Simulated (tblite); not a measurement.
Geometry relaxation of C₄H₉ClO₂Si (part 1 of 4)

C₄H₉ClO₂Si, computed with GFN2-xTB geometry optimisation, gas phase (tblite 0.8.0).

It belongs to a series of runs on one base structure; here: C-C bond made double.

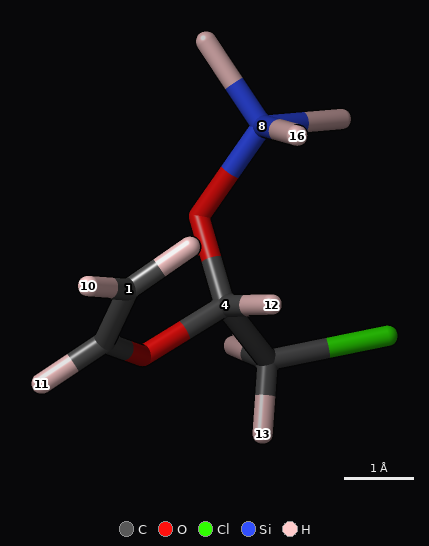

*The starting structure (stick view, seen at a tilt; atoms are numbered from 1 in the order of the input).*

Input
```
{"job": {"kind": "relax", "xc": "GFN2-xTB", "basis": "xTB"}, "charge": 0, "multiplicity": 1}
C      2.237500     0.963900    -0.548700
C      2.184600    -0.329400    -0.250200
O      1.128700    -1.151500    -0.014600
C     -0.216700    -0.593400    -0.048500
C     -1.141000    -1.817300    -0.243000
Cl    -2.742500    -1.353100    -0.902400
O     -0.492400     0.017200     1.213900
Si    -1.368100     1.422400     1.287400
H      1.354600     1.581400    -0.666600
H      3.184000     1.454900    -0.685200
H      3.097700    -0.916700    -0.136000
H     -0.315500     0.076600    -0.896200
H     -0.707900    -2.517700    -0.956300
H     -1.305400    -2.350300     0.687400
H     -2.822500     1.111500     1.222500
H     -1.004500     2.281400     0.147300
H     -1.077700     2.132200     2.552400
```

The first line tells a small driver script what to run in tblite; the rest is the geometry in Å.

Hardware: 1 CPU thread, shared host.

Run as:
```bash
OMP_NUM_THREADS=1 python <driver script> task.json out
```

Output
```
step      E/eV     max force
  0    -750.64592    2.048
  1    -750.74849    0.862
  2    -750.78083    0.492
  3    -750.80244    0.476
  4    -750.81642    0.353
  5    -750.82882    0.403
  6    -750.84737    0.389
  7    -750.86088    0.348
  8    -750.87277    0.260
  9    -750.87999    0.246
 10    -750.88525    0.195
 11    -750.88904    0.197
 12    -750.89237    0.167
 13    -750.89555    0.150
 14    -750.89866    0.140
 15    -750.90187    0.164
 16    -750.90489    0.141
 17    -750.90708    0.109
 18    -750.90850    0.081
 19    -750.90947    0.070
 20    -750.91039    0.078
 21    -750.91147    0.084
 22    -750.91260    0.083
 23    -750.91366    0.088
 24    -750.91473    0.072
 25    -750.91583    0.098
 26    -750.91675    0.092
 27    -750.91726    0.048
 28    -750.91751    0.035
 29    -750.91772    0.037
 30    -750.91800    0.059
 31    -750.91835    0.059
 32    -750.91871    0.050
 33    -750.91909    0.048
 34    -750.91955    0.066
 35    -750.92016    0.098
 36    -750.92080    0.093
 37    -750.92133    0.059
 38    -750.92172    0.053
 39    -750.92209    0.050
 40    -750.92245    0.056
 41    -750.92275    0.045
 42    -750.92298    0.037
 43    -750.92322    0.041
 44    -750.92350    0.046
 45    -750.92377    0.043
 46    -750.92397    0.031
 47    -750.92411    0.033
 48    -750.92425    0.029
 49    -750.92440    0.035
 50    -750.92455    0.028
 51    -750.92468    0.028
 52    -750.92480    0.025
 53    -750.92492    0.029
 54    -750.92505    0.026
 55    -750.92514    0.020
 56    -750.92521    0.021
 57    -750.92529    0.023
 58    -750.92538    0.023
 59    -750.92547    0.022
 60    -750.92557    0.023
 61    -750.92568    0.026
 62    -750.92583    0.032
 63    -750.92603    0.040
 64    -750.92628    0.050
 65    -750.92657    0.045
 66    -750.92691    0.044
 67    -750.92728    0.047
 68    -750.92763    0.049
 69    -750.92795    0.050
 70    -750.92827    0.042
 71    -750.92860    0.045
 72    -750.92891    0.037
 73    -750.92911    0.041
 74    -750.92923    0.036
 75    -750.92931    0.025
 76    -750.92941    0.028
 77    -750.92951    0.019
 78    -750.92961    0.018
 79    -750.92966    0.022
 80    -750.92977    0.028
 81    -750.92990    0.030
 82    -750.93009    0.039
 83    -750.93025    0.038
 84    -750.93037    0.030
 85    -750.93048    0.027
 86    -750.93062    0.028
 87    -750.93083    0.037
 88    -750.93109    0.043
 89    -750.93132    0.050
 90    -750.93152    0.051
 91    -750.93174    0.043
 92    -750.93209    0.046
 93    -750.93257    0.055
 94    -750.93297    0.046
 95    -750.93331    0.049
 96    -750.93360    0.053
 97    -750.93393    0.046
 98    -750.93431    0.042
 99    -750.93463    0.029
100    -750.93472    0.029
101    -750.93487    0.027
102    -750.93502    0.038
103    -750.93523    0.047
104    -750.93547    0.042
105    -750.93571    0.039
106    -750.93590    0.033
107    -750.93611    0.030
108    -750.93633    0.030
109    -750.93653    0.029
110    -750.93677    0.033
111    -750.93701    0.033
112    -750.93730    0.044
113    -750.93761    0.036
114    -750.93784    0.030
115    -750.93794    0.028
116    -750.93802    0.025
117    -750.93812    0.020
118    -750.93824    0.015
119    -750.93832    0.019
120    -750.93836    0.020
121    -750.93838    0.019
122    -750.93841    0.015
123    -750.93844    0.010
```

Trajectory as extended XYZ (Å, eV, eV/Å), 47 of the 124 frames kept, from step=0 to step=123
```
17
Properties=species:S:1:pos:R:3:forces:R:3 step=0 energy=-750.64592
C     2.2375    0.9639   -0.5487   -0.3940  -0.2660   0.0500
C     2.1846   -0.3294   -0.2502    0.4090   0.2930   0.0730
O     1.1287   -1.1515   -0.0146   -1.4490   0.7100  -0.0900
C    -0.2167   -0.5934   -0.0485    0.7250  -1.1690   1.5170
C    -1.1410   -1.8173   -0.2430   -0.0440   0.1650  -0.2910
Cl   -2.7425   -1.3531   -0.9024    0.4450   0.0470   0.2350
O    -0.4924    0.0172    1.2139    0.0190   0.3070  -1.6140
Si   -1.3681    1.4224    1.2874   -0.3470  -0.0140   0.3050
H     1.3546    1.5814   -0.6666    0.2200  -0.1430   0.0850
H     3.1840    1.4549   -0.6852   -0.0610  -0.1080  -0.0180
H     3.0977   -0.9167   -0.1360   -0.2360   0.1280  -0.0430
H    -0.3155    0.0766   -0.8962    0.0040   0.3120  -0.0260
H    -0.7079   -2.5177   -0.9563    0.1330   0.1380  -0.0920
H    -1.3054   -2.3503    0.6874   -0.0110   0.1740   0.2330
H    -2.8225    1.1115    1.2225    0.4620   0.0280  -0.0340
H    -1.0045    2.2814    0.1473   -0.0250  -0.1170   0.0650
H    -1.0777    2.1322    2.5524    0.1470  -0.4850  -0.3540
17
Properties=species:S:1:pos:R:3:forces:R:3 step=3 energy=-750.80244
C     2.2295    0.9571   -0.5472   -0.0610   0.3260  -0.0550
C     2.1806   -0.3218   -0.2419   -0.1160  -0.3420   0.1630
O     1.0919   -1.1284   -0.0126    0.3280  -0.1870   0.1550
C    -0.2014   -0.6160   -0.0256   -0.2960   0.1680  -0.3330
C    -1.1404   -1.8204   -0.2453    0.1650  -0.0330   0.0810
Cl   -2.7173   -1.3460   -0.8891    0.1030   0.1580   0.0750
O    -0.4965    0.0451    1.1535   -0.0050   0.1710   0.0930
Si   -1.3811    1.4195    1.2913    0.0120   0.1040  -0.2240
H     1.3591    1.5770   -0.6615   -0.0520   0.0120   0.0550
H     3.1765    1.4465   -0.6866   -0.0240  -0.0800  -0.0310
H     3.0855   -0.9145   -0.1373   -0.2150   0.0050   0.0100
H    -0.3139    0.0760   -0.8783   -0.0230   0.0000  -0.0640
H    -0.6985   -2.5093   -0.9627    0.1150   0.0400  -0.0410
H    -1.3065   -2.3391    0.6961    0.0060   0.0410   0.1120
H    -2.8019    1.1108    1.2206   -0.0960  -0.0810  -0.0260
H    -1.0078    2.2739    0.1531   -0.0680   0.0010   0.0140
H    -1.0647    2.1017    2.5367    0.2290  -0.3020   0.0180
17
Properties=species:S:1:pos:R:3:forces:R:3 step=5 energy=-750.82882
C     2.2243    0.9588   -0.5464   -0.0970  -0.0610   0.0470
C     2.1708   -0.3235   -0.2331    0.0090   0.0710   0.0090
O     1.0935   -1.1311   -0.0026   -0.0830  -0.0870   0.1040
C    -0.2095   -0.6137   -0.0355    0.1220  -0.0060   0.1280
C    -1.1318   -1.8242   -0.2409    0.0460   0.0460   0.0150
Cl   -2.7021   -1.3341   -0.8798   -0.0260   0.1240   0.0160
O    -0.4978    0.0641    1.1360    0.0860  -0.1340   0.1240
Si   -1.3860    1.4244    1.2805   -0.0420   0.0930  -0.0860
H     1.3555    1.5777   -0.6566   -0.0960   0.0700   0.0410
H     3.1729    1.4394   -0.6891    0.0180  -0.0410  -0.0370
H     3.0713   -0.9153   -0.1368   -0.0450  -0.0540   0.0400
H    -0.3145    0.0754   -0.8757   -0.0200   0.1020  -0.3890
H    -0.6883   -2.5039   -0.9673    0.0780   0.0000   0.0420
H    -1.3062   -2.3323    0.7051    0.0730  -0.0030   0.0630
H    -2.8000    1.1058    1.2183   -0.2000  -0.0740  -0.0320
H    -1.0128    2.2721    0.1550   -0.0400   0.1780  -0.1730
H    -1.0464    2.0726    2.5321    0.2160  -0.2240   0.0890
17
Properties=species:S:1:pos:R:3:forces:R:3 step=8 energy=-750.87277
C     2.2028    0.9568   -0.5384   -0.0200   0.0330   0.0200
C     2.1511   -0.3221   -0.2141    0.0830  -0.0710  -0.0190
O     1.0851   -1.1379    0.0272   -0.0680   0.2100  -0.0870
C    -0.2065   -0.6040   -0.0430    0.0650   0.0080   0.0660
C    -1.1146   -1.8231   -0.2306   -0.1250   0.1390  -0.0400
Cl   -2.6765   -1.2955   -0.8598   -0.0830  -0.0220  -0.0210
O    -0.4921    0.0866    1.1171   -0.0390  -0.0060  -0.0340
Si   -1.4015    1.4379    1.2528    0.0000  -0.1020   0.0750
H     1.3370    1.5878   -0.6403    0.0360  -0.0240   0.0530
H     3.1626    1.4178   -0.6990   -0.1230  -0.0290  -0.0130
H     3.0424   -0.9248   -0.1294    0.1280  -0.0090   0.0460
H    -0.3138    0.0758   -0.9135    0.1280  -0.2220   0.0460
H    -0.6603   -2.4928   -0.9657   -0.0850   0.0090   0.1710
H    -1.2922   -2.3188    0.7264    0.1250   0.0070  -0.1210
H    -2.8204    1.0881    1.2088    0.0210   0.0520  -0.0290
H    -1.0295    2.2973    0.1313   -0.1020   0.1410  -0.0840
H    -0.9805    1.9828    2.5334    0.0580  -0.1130  -0.0300
17
Properties=species:S:1:pos:R:3:forces:R:3 step=11 energy=-750.88904
C     2.1944    0.9554   -0.5326    0.0400  -0.0190   0.0080
C     2.1537   -0.3243   -0.2111    0.0190   0.0060  -0.0080
O     1.0818   -1.1286    0.0310    0.1170  -0.1560   0.0300
C    -0.2033   -0.5991   -0.0416   -0.0540  -0.0200  -0.0650
C    -1.1195   -1.8092   -0.2300   -0.0010  -0.0120   0.0200
Cl   -2.6796   -1.2846   -0.8560   -0.0720  -0.0280  -0.0090
O    -0.4933    0.0923    1.1113   -0.0090   0.0510  -0.0420
Si   -1.4058    1.4370    1.2466    0.0170   0.0830  -0.0720
H     1.3321    1.5892   -0.6287   -0.0250  -0.0380   0.0490
H     3.1496    1.4105   -0.7046    0.0350   0.0830  -0.0260
H     3.0461   -0.9284   -0.1218    0.0440   0.0420   0.0120
H    -0.3004    0.0564   -0.9257    0.0590   0.0110   0.0080
H    -0.6607   -2.4887   -0.9483   -0.0710  -0.0080  -0.0130
H    -1.2752   -2.3138    0.7223   -0.0130   0.0180   0.0230
H    -2.8265    1.0880    1.2023    0.0510   0.0640  -0.0170
H    -1.0488    2.3192    0.1181   -0.1450  -0.0300   0.1280
H    -0.9517    1.9408    2.5320    0.0070  -0.0460  -0.0270
17
Properties=species:S:1:pos:R:3:forces:R:3 step=13 energy=-750.89555
C     2.1938    0.9543   -0.5295    0.0230  -0.0220   0.0020
C     2.1575   -0.3263   -0.2104   -0.0020  -0.0080   0.0190
O     1.0870   -1.1333    0.0337   -0.0170  -0.0860   0.0430
C    -0.2036   -0.6000   -0.0439    0.1140  -0.0580  -0.0010
C    -1.1236   -1.8032   -0.2289    0.0020  -0.0720   0.0080
Cl   -2.6870   -1.2830   -0.8550   -0.0200  -0.0290   0.0230
O    -0.4949    0.0992    1.1025    0.0560  -0.0060  -0.0540
Si   -1.4066    1.4413    1.2403    0.0020   0.0130   0.0300
H     1.3290    1.5858   -0.6190   -0.0260  -0.0420   0.0360
H     3.1453    1.4138   -0.7091    0.0460   0.0760  -0.0110
H     3.0528   -0.9264   -0.1172    0.0200   0.0400  -0.0090
H    -0.2881    0.0469   -0.9291    0.0270   0.1080  -0.1010
H    -0.6678   -2.4876   -0.9407   -0.0390  -0.0400  -0.1090
H    -1.2681   -2.3099    0.7216   -0.0820   0.0130   0.1070
H    -2.8239    1.0942    1.1979   -0.0270   0.0430  -0.0070
H    -1.0699    2.3279    0.1218   -0.0790   0.0650   0.0090
H    -0.9386    1.9182    2.5284    0.0020   0.0050   0.0140
17
Properties=species:S:1:pos:R:3:forces:R:3 step=16 energy=-750.90489
C     2.1952    0.9505   -0.5242   -0.0190   0.0050   0.0100
C     2.1626   -0.3314   -0.2050    0.0330  -0.0060   0.0270
O     1.0951   -1.1475    0.0431   -0.0180   0.1340  -0.0400
C    -0.1932   -0.6061   -0.0534    0.0100   0.0110  -0.0490
C    -1.1279   -1.8041   -0.2257    0.0340  -0.0270  -0.0140
Cl   -2.6978   -1.2837   -0.8479    0.0700  -0.0180   0.0670
O    -0.4886    0.1112    1.0805    0.0660  -0.0100  -0.0380
Si   -1.4074    1.4464    1.2347    0.0040  -0.0840   0.0350
H     1.3215    1.5739   -0.5987    0.0150  -0.0370   0.0080
H     3.1410    1.4265   -0.7164   -0.0740  -0.0430   0.0420
H     3.0652   -0.9187   -0.1115    0.0190  -0.0250  -0.0160
H    -0.2643    0.0426   -0.9453    0.0310  -0.0550  -0.0160
H    -0.6844   -2.4916   -0.9438   -0.0420  -0.0510  -0.0360
H    -1.2691   -2.3005    0.7340   -0.0590   0.0360  -0.0070
H    -2.8252    1.1089    1.1903   -0.0640  -0.0010   0.0240
H    -1.1132    2.3530    0.1267    0.0040   0.1090  -0.0510
H    -0.9166    1.8827    2.5258   -0.0090   0.0620   0.0540
17
Properties=species:S:1:pos:R:3:forces:R:3 step=19 energy=-750.90947
C     2.1951    0.9484   -0.5207   -0.0150   0.0040   0.0200
C     2.1692   -0.3328   -0.2013    0.0150   0.0080  -0.0050
O     1.0993   -1.1454    0.0426    0.0390  -0.0410  -0.0260
C    -0.1873   -0.6086   -0.0622   -0.0070   0.0120  -0.0140
C    -1.1259   -1.8078   -0.2261    0.0260   0.0180  -0.0090
Cl   -2.6975   -1.2871   -0.8387    0.0130   0.0320   0.0250
O    -0.4797    0.1149    1.0687   -0.0180   0.0400  -0.0170
Si   -1.4067    1.4431    1.2351   -0.0120   0.0500  -0.0290
H     1.3184    1.5649   -0.5897   -0.0390   0.0070  -0.0020
H     3.1346    1.4302   -0.7147    0.0080  -0.0060   0.0310
H     3.0736   -0.9179   -0.1112   -0.0020  -0.0360  -0.0060
H    -0.2517    0.0370   -0.9557   -0.0160  -0.0510  -0.0450
H    -0.6973   -2.5004   -0.9495   -0.0050  -0.0380   0.0350
H    -1.2765   -2.2934    0.7383    0.0220   0.0120  -0.0360
H    -2.8310    1.1160    1.1906    0.0190  -0.0200   0.0350
H    -1.1318    2.3724    0.1281    0.0020  -0.0140   0.0690
H    -0.9118    1.8785    2.5296   -0.0320   0.0230  -0.0250
17
Properties=species:S:1:pos:R:3:forces:R:3 step=21 energy=-750.91147
C     2.1930    0.9482   -0.5172    0.0030   0.0000   0.0160
C     2.1738   -0.3331   -0.1997   -0.0200  -0.0160  -0.0190
O     1.1035   -1.1455    0.0392   -0.0200  -0.0810   0.0060
C    -0.1847   -0.6086   -0.0673    0.0600  -0.0250   0.0110
C    -1.1226   -1.8075   -0.2275   -0.0170   0.0010   0.0030
Cl   -2.6950   -1.2853   -0.8315   -0.0310   0.0550  -0.0150
O    -0.4768    0.1203    1.0608   -0.0170   0.0190  -0.0420
Si   -1.4078    1.4450    1.2332   -0.0170   0.0360   0.0210
H     1.3139    1.5613   -0.5858   -0.0280   0.0020   0.0020
H     3.1310    1.4301   -0.7104    0.0450   0.0400   0.0210
H     3.0772   -0.9214   -0.1117   -0.0140   0.0020  -0.0060
H    -0.2473    0.0284   -0.9647   -0.0250   0.0090  -0.0740
H    -0.7035   -2.5081   -0.9483    0.0280  -0.0130   0.0240
H    -1.2776   -2.2887    0.7364    0.0460  -0.0190   0.0320
H    -2.8324    1.1169    1.1943    0.0280  -0.0260   0.0310
H    -1.1395    2.3813    0.1340    0.0110   0.0060   0.0320
H    -0.9123    1.8787    2.5295   -0.0340   0.0100  -0.0440
17
Properties=species:S:1:pos:R:3:forces:R:3 step=24 energy=-750.91473
C     2.1894    0.9472   -0.5079    0.0200  -0.0150   0.0000
C     2.1780   -0.3368   -0.1978   -0.0250  -0.0220  -0.0210
O     1.1092   -1.1544    0.0362   -0.0370   0.0330  -0.0030
C    -0.1752   -0.6113   -0.0798   -0.0420  -0.0180  -0.0430
C    -1.1191   -1.8074   -0.2277   -0.0480  -0.0180   0.0280
Cl   -2.6932   -1.2723   -0.8189   -0.0090   0.0260  -0.0290
O    -0.4722    0.1355    1.0360    0.0270  -0.0190  -0.0400
Si   -1.4122    1.4513    1.2294    0.0170  -0.0550  -0.0080
H     1.3027    1.5533   -0.5753    0.0520  -0.0270   0.0110
H     3.1269    1.4345   -0.7003   -0.0240   0.0230   0.0350
H     3.0811   -0.9263   -0.1126   -0.0050   0.0350  -0.0070
H    -0.2389    0.0114   -0.9907    0.0180  -0.0090   0.0000
H    -0.7110   -2.5218   -0.9426    0.0140   0.0410   0.0160
H    -1.2718   -2.2809    0.7401    0.0430  -0.0190   0.0540
H    -2.8327    1.1149    1.2040   -0.0130  -0.0360   0.0200
H    -1.1567    2.4033    0.1469    0.0180   0.0510  -0.0350
H    -0.9113    1.8721    2.5242   -0.0060   0.0290   0.0220
```

Run time: the GFN2-xTB geometry optimisation behind this (17 atoms in its input) took 1.2 s on one thread of Intel Xeon at 2.7 GHz, with a peak memory of 0.18 GiB. The machine was shared, so the time is rough.
